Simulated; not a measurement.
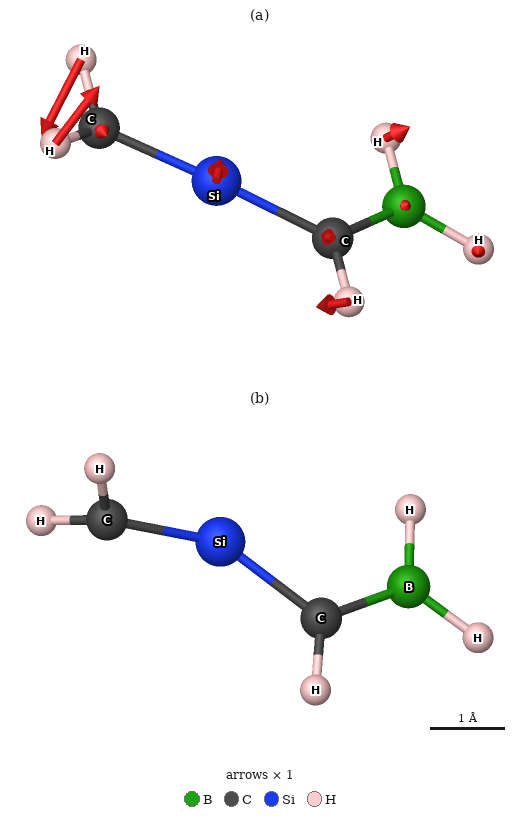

The structure of C2H5BSi before (top) and after (bottom) a relaxation, at one scale. The red arrows give the displacements, at their true length.

A ball-and-stick model, seen from a free direction.

The run prepares the start of a later molecular dynamics calculation, from a guessed geometry.

The calculation used RKS r2SCAN/STO-3G. Settings: no spin polarisation; force threshold 0.02 eV/Å; at most 40 steps.

**Summarise the run.**

The largest move after the best rigid fit is that of an H atom, 1.19 Å. By element the largest moves are H 1.19 Å, Si 0.45 Å, C 0.25 Å, B 0.12 Å. Some distances before and after: C–Si 1.781 → 1.724 Å, C–Si 1.755 → 1.703 Å, B–C 1.503 → 1.479 Å, C–H 1.081 → 1.097 Å. Bond angles that change, for instance: C–Si–C 175.7° → 149.2°, B–C–Si 124.3° → 120.7°, B–C–H 120.4° → 123.7°. The energy falls by 28.4 kcal/mol in 16 accepted moves (19 points after the start). Largest force component: 1.8 eV/Å at the start, 0.0087 eV/Å at the end. The line search rejected the trial steps at points 14, 16, 18 of the run, counted from 0.

Limits of the set-up: STO-3G is a minimal basis, so the numbers are rough.

Run time: the r2SCAN/STO-3G relaxation behind this (9 atoms in its input) took 42 s of wall time on one thread of Arm Neoverse V2, with a peak memory of 0.13 GiB. Command: `dft run input.yaml --threads 1 --pin off --max-ram 2048MiB --backend cpu --events-out ev --progress --plain --runs-dir out`. The host was shared, and the program was a development build.
